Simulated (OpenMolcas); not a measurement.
# PH2 (SMILES [PH2]): a chain of runs

We compute a single-point energy (UHF/3-21G), then a single-point energy (CASSCF(3,3)/3-21G), then the energy (CASPT2(3,3)/3-21G), then a single-point energy (SC-NEVPT2(3,3)/3-21G), then the energy (MRCI(3,3)/3-21G) of PH2. 

The results are computed with OpenMolcas 26.06.

3 further runs of the same task are left out: 3 set aside as unsound or not needed.

## (1) Starting point

PH2 has 3 atoms, charge 0, and is taken as a doublet. SMILES: `[PH2]`. The P1–H2 distance was set to 2.848 Å, away from the relaxed value. At this shape a bond of the SMILES string is far longer than usual.

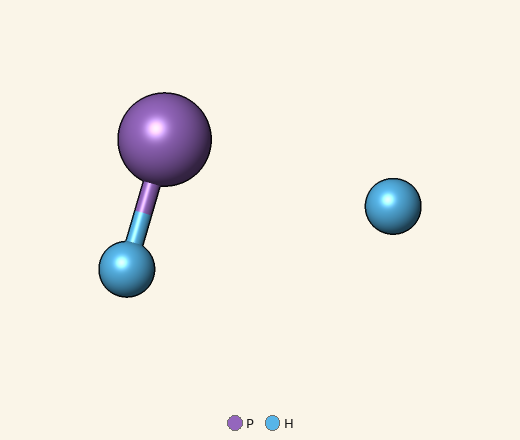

Viewed from a chosen angle; phosphorus purple, hydrogen blue.

## (2) A single-point energy at UHF/3-21G (run 1)

Input file geom.xyz:

```xyz
3

P      0.936833    -1.670272     0.339673
H      0.114640     1.051490     0.176750
H     -0.229267    -2.103022    -0.353507
```

Input file step1.input:

```
* H2P Hartree-Fock

&gateway
 baslib
 $CurrDir
 coord
 geom.xyz
 basis
 3-21G
 group
 NoSym

&seward

&scf
 uhf
 spin
 2
 scramble
 0.25
 prorbitals
 1 1
```

The basis set 3-21G is read from a file made from the Basis Set Exchange's data (not shown).

Launch:

```
$ export MOLCAS_MEM=1860
$ pymolcas step1.input > step1.log
```

Log (excerpt; [...] marks lines left out):

```text
--- Start Module: gateway ---
[...]
--- Stop Module: gateway /rc=_RC_ALL_IS_WELL_ ---
--- Start Module: seward ---
[...]
      Basis functions           17
--- Stop Module: seward /rc=_RC_ALL_IS_WELL_ ---
--- Start Module: scf ---
[...]
       Convergence after  18 Iterations
[...]
::    Total SCF energy                               -340.0516108973
[...]
      Total spin, S                                     0.8952283365
[...]
      Total electronic charge=   17.000000
      Total            charge=   -0.000000
[...]
      Dipole Moment (debye):
      Origin of the operator (angstrom)=    0.8761   -1.6003    0.3135
                   X= -7.1460E-01               Y= -2.3661E-01               Z= -4.2171E-01           Total=  8.6283E-01
      Quadrupole Moment (debye*angstrom):
[...]
--- Stop Module: scf /rc=_RC_ALL_IS_WELL_ ---
[...]
```

It took 1.8 s on 1 thread of Arm Neoverse V1, shared host; peak memory 0.37 GiB.

## (3) The energy at CASSCF(3,3)/3-21G (run 2)

geom.xyz is that of step 2.

Input file step2.inp:

```
* H2P CASSCF
&GATEWAY
BasLib = $CurrDir
Coord = geom.xyz
Basis = 3-21G
Group = NoSym
&SEWARD
&RASSCF
FileOrb = $CurrDir/step1.UnaOrb
Spin = 2
Nactel = 3 0 0
Inactive = 7
Ras2 = 3
OrbListing = Nothing
OrbAppear = Compact
```

The basis set 3-21G is read from a file made from the Basis Set Exchange's data (not shown).

Launch:

```
$ export MOLCAS_MEM=1860
$ pymolcas step2.inp > step2.log
```

Log (excerpt; [...] marks lines left out):

```text
--- Start Module: gateway ---
[...]
--- Stop Module: gateway /rc=_RC_ALL_IS_WELL_ ---
--- Start Module: seward ---
[...]
      Basis functions           17
--- Stop Module: seward /rc=_RC_ALL_IS_WELL_ ---
--- Start Module: rasscf ---
[...]
      Number of active orbitals                  3
[...]
      Spin quantum number                      0.5
[...]
      Active orbitals                            3
[...]
      Number of CSFs                             8
[...]
      Number of root(s) required                 1
[...]
      Convergence after 10 iterations
[...]
      printout of CI-coefficients larger than  0.05 for root  1
      energy=    -340.054134
      conf/sym  111     Coeff  Weight
             1  2u0  -0.80159 0.64255
             4  udu   0.30875 0.09532
             6  uud   0.17825 0.03177
             8  0u2  -0.47995 0.23035
      Natural orbitals and occupation numbers for root  1
      sym 1:   1.412204   1.000000   0.587796
      ************************************************************************************************************************
      *                                                    Final results                                                     *
[...]
::    RASSCF root number  1 Total energy:   -340.05413410
[...]
      Total electronic charge=   17.000000
      Total            charge=   -0.000000
[...]
      Dipole Moment (debye):
      Origin of the operator (angstrom)=    0.8761   -1.6003    0.3135
                   X= -6.6582E-01               Y= -2.8078E-01               Z= -3.9942E-01           Total=  8.2565E-01
      Quadrupole Moment (debye*angstrom):
[...]
--- Stop Module: rasscf /rc=_RC_ALL_IS_WELL_ ---
[...]
```

Run time: 1.8 s. Hardware: 1 thread of Arm Neoverse V1, shared host; peak memory 0.37 GiB.

## (4) A single-point energy at CASPT2(3,3)/3-21G (run 3)

geom.xyz is that of step 3.

Input file step3.input:

```
&GATEWAY
  BasLib
  $CurrDir
  Coord
  geom.xyz
  Basis
  3-21G
  Group
  NoSym

&SEWARD

&RASSCF
  FileOrb
  $CurrDir/step2.RasOrb
  Spin
  2
  Nactel
  3 0 0
  Inactive
  7
  Ras2
  3
  OrbListing
  Nothing
  OrbAppear
  Compact

&CASPT2
  Imaginary
  0.1
  Frozen
  5
```

The basis set 3-21G is read from a file made from the Basis Set Exchange's data (not shown).

Launch:

```
$ export MOLCAS_MEM=1860
$ pymolcas step3.input > step3.log
```

Log (excerpt; [...] marks lines left out):

```text
--- Start Module: gateway ---
[...]
--- Stop Module: gateway /rc=_RC_ALL_IS_WELL_ ---
[...]
      Basis functions           17
[...]
--- Start Module: rasscf ---
[...]
      Number of active orbitals                  3
[...]
      Spin quantum number                      0.5
[...]
      Active orbitals                            3
[...]
      Number of CSFs                             8
[...]
      Number of root(s) required                 1
[...]
      Convergence after  4 iterations
[...]
      printout of CI-coefficients larger than  0.05 for root  1
      energy=    -340.054134
      conf/sym  111     Coeff  Weight
             1  2u0  -0.80159 0.64255
             4  udu   0.30875 0.09532
             6  uud   0.17825 0.03177
             8  0u2  -0.47995 0.23035
      Natural orbitals and occupation numbers for root  1
      sym 1:   1.412204   1.000000   0.587796
      ************************************************************************************************************************
      *                                                    Final results                                                     *
[...]
::    RASSCF root number  1 Total energy:   -340.05413410
[...]
      Total electronic charge=   17.000000
      Total            charge=   -0.000000
[...]
      Dipole Moment (debye):
      Origin of the operator (angstrom)=    0.8761   -1.6003    0.3135
                   X= -6.6581E-01               Y= -2.8078E-01               Z= -3.9941E-01           Total=  8.2564E-01
      Quadrupole Moment (debye*angstrom):
[...]
--- Stop Module: rasscf /rc=_RC_ALL_IS_WELL_ ---
--- Start Module: caspt2 ---
[...]
 ###    WARNING: User changed nr of frozen orbitals.                         ###
 ###############################################################################
[...]
      E2 (Variational):          -0.0343996079
      Total energy:            -340.0885337120
[...]
      Reference weight:           0.98241
[...]
::    CASPT2 Root  1     Total energy:   -340.08853371
[...]
--- Stop Module: caspt2 /rc=_RC_ALL_IS_WELL_ ---
[...]
```

Wall time 1.8 s (1 thread of Arm Neoverse V1, shared host); peak memory 0.37 GiB.

## (5) A single-point energy at SC-NEVPT2(3,3)/3-21G (run 4)

geom.xyz is that of step 4.

Input file step4.inp:

```
&gateway
baslib=$CurrDir
coord=geom.xyz
basis=3-21G
group=NoSym
&seward
&rasscf
fileorb=$CurrDir/step2.RasOrb
spin=2
nactel=3 0 0
inactive=7
ras2=3
orblisting=Nothing
orbappear=Compact
&caspt2
sc-nevpt2
frozen=5
```

The basis set 3-21G is read from a file made from the Basis Set Exchange's data (not shown).

Launch:

```
$ export MOLCAS_MEM=1860
$ pymolcas step4.inp > step4.log
```

Log (excerpt; [...] marks lines left out):

```text
--- Start Module: gateway ---
[...]
--- Stop Module: gateway /rc=_RC_ALL_IS_WELL_ ---
[...]
      Basis functions           17
[...]
--- Start Module: rasscf ---
[...]
      Number of active orbitals                  3
[...]
      Spin quantum number                      0.5
[...]
      Active orbitals                            3
[...]
      Number of CSFs                             8
[...]
      Number of root(s) required                 1
[...]
      Convergence after  4 iterations
[...]
      printout of CI-coefficients larger than  0.05 for root  1
      energy=    -340.054134
      conf/sym  111     Coeff  Weight
             1  2u0  -0.80159 0.64255
             4  udu   0.30875 0.09532
             6  uud   0.17825 0.03177
             8  0u2  -0.47995 0.23035
      Natural orbitals and occupation numbers for root  1
      sym 1:   1.412204   1.000000   0.587796
      ************************************************************************************************************************
      *                                                    Final results                                                     *
[...]
::    RASSCF root number  1 Total energy:   -340.05413410
[...]
      Total electronic charge=   17.000000
      Total            charge=   -0.000000
[...]
      Dipole Moment (debye):
      Origin of the operator (angstrom)=    0.8761   -1.6003    0.3135
                   X= -6.6581E-01               Y= -2.8078E-01               Z= -3.9941E-01           Total=  8.2564E-01
      Quadrupole Moment (debye*angstrom):
[...]
--- Stop Module: rasscf /rc=_RC_ALL_IS_WELL_ ---
--- Start Module: caspt2 ---
[...]
 ###    WARNING: User changed nr of frozen orbitals.                         ###
 ###############################################################################
[...]
      E2 (Variational):          -0.0341454706
[...]
      E2 (Variational):          -0.0341246289
      Total energy:            -340.0882587330
[...]
      Reference weight:           0.98237
[...]
::    SC-NEVPT2 Root  1     Total energy:   -340.08825873
[...]
--- Stop Module: caspt2 /rc=_RC_ALL_IS_WELL_ ---
[...]
```

Run time: 1.8 s. Hardware: 1 thread of Arm Neoverse V1, shared host; peak memory 0.37 GiB.

## (6) The energy at MRCI(3,3)/3-21G (run 5)

geom.xyz is that of step 5.

Input file step5.input:

```
&GATEWAY
 BASLIB=$CurrDir
 COORD=geom.xyz
 BASIS=3-21G
 GROUP=NoSym

&SEWARD

&RASSCF
 FILEORB=$CurrDir/step2.RasOrb
 SPIN=2
 NACTEL=3 0 0
 INACTIVE=7
 RAS2=3
 ORBLISTING=Nothing
 ORBAPPEAR=Compact

&MOTRA
 LUMORB
 FROZEN=5

&GUGA
 ELECTRONS=7
 SPIN=2
 INACTIVE=2
 ACTIVE=3
 CIALL=1

&MRCI
 SDCI
```

The basis set 3-21G is read from a file made from the Basis Set Exchange's data (not shown).

Launch:

```
$ export MOLCAS_MEM=1860
$ pymolcas step5.input > step5.log
```

Log (excerpt; [...] marks lines left out):

```text
--- Start Module: gateway ---
[...]
--- Stop Module: gateway /rc=_RC_ALL_IS_WELL_ ---
[...]
      Basis functions           17
[...]
      Number of active orbitals                  3
[...]
      Spin quantum number                      0.5
[...]
      Active orbitals                            3
[...]
      Number of CSFs                             8
[...]
      Number of root(s) required                 1
[...]
      Convergence after  4 iterations
[...]
      printout of CI-coefficients larger than  0.05 for root  1
      energy=    -340.054134
      conf/sym  111     Coeff  Weight
             1  2u0  -0.80159 0.64255
             4  udu   0.30875 0.09532
             6  uud   0.17825 0.03177
             8  0u2  -0.47995 0.23035
      Natural orbitals and occupation numbers for root  1
      sym 1:   1.412204   1.000000   0.587796
      ************************************************************************************************************************
      *                                                    Final results                                                     *
[...]
::    RASSCF root number  1 Total energy:   -340.05413410
[...]
      Dipole Moment (debye):
      Origin of the operator (angstrom)=    0.8761   -1.6003    0.3135
                   X= -6.6581E-01               Y= -2.8078E-01               Z= -3.9941E-01           Total=  8.2564E-01
      Quadrupole Moment (debye*angstrom):
[...]
      *** WARNING: Default frozen orbitals is overwritten by user input.
      *** Default values:   5
[...]
--- Start Module: guga ---
[...]
--- Stop Module: guga /rc=_RC_ALL_IS_WELL_ ---
--- Start Module: mrci ---
[...]
       (But an ACPF correction will be computed)
       USE THE DEFAULT ACPF G-VALUE GFAC=  0.28571428571428570
[...]
                      CI ENERGY:  -340.09954239
[...]
                ACPF CORRECTION:    -0.00108501
[...]
      Total electronic charge=   17.000000
      Total            charge=   -0.000000
[...]
     ACPF CORRECTION:     -0.00108501
[...]
  CI State   1     Total energy:   -340.09954239     QDav:     -0.00153367     QACPF:     -0.00108501
[...]
--- Stop Module: mrci /rc=_RC_ALL_IS_WELL_ ---
[...]
```

Wall time 1.9 s (1 thread of Arm Neoverse V1, shared host); peak memory 0.37 GiB.

## (7) Summary of results

| quantity | value |
| --- | --- |
| run 1, UHF/3-21G: total energy | -340.05161 Eh |
| run 1, UHF/3-21G: dipole moment | 0.86 D |
| run 1, UHF/3-21G: HOMO energy (highest over α and β) | -10.52 eV |
| run 1, UHF/3-21G: LUMO energy (lowest over α and β) | 1.32 eV |
| run 1, UHF/3-21G: ⟨S²⟩ | 1.697 |
| run 2, CASSCF(3,3)/3-21G: total energy | -340.05413 Eh |
| run 2, CASSCF(3,3)/3-21G: dipole moment (CASSCF density) | 0.83 D |
| run 3, CASPT2(3,3)/3-21G: total energy | -340.08853 Eh |
| run 3, CASPT2(3,3)/3-21G: dipole moment (CASSCF density) | 0.83 D |
| run 4, SC-NEVPT2(3,3)/3-21G: total energy | -340.08826 Eh |
| run 4, SC-NEVPT2(3,3)/3-21G: dipole moment (CASSCF density) | 0.83 D |
| run 5, MRCI(3,3)/3-21G: total energy | -340.09954 Eh |
| run 5, MRCI(3,3)/3-21G: dipole moment (CASSCF density) | 0.83 D |

In words: ⟨S²⟩ (run 1, UHF/3-21G) is 1.70 where a pure doublet has 0.75: the reference is spin-contaminated. Mulliken charges (run 1, UHF/3-21G) run from -0.11 on H3 to +0.10 on P1. Mulliken charges (run 4, SC-NEVPT2(3,3)/3-21G) of the CASSCF density run from -0.10 on H3 to +0.10 on P1.
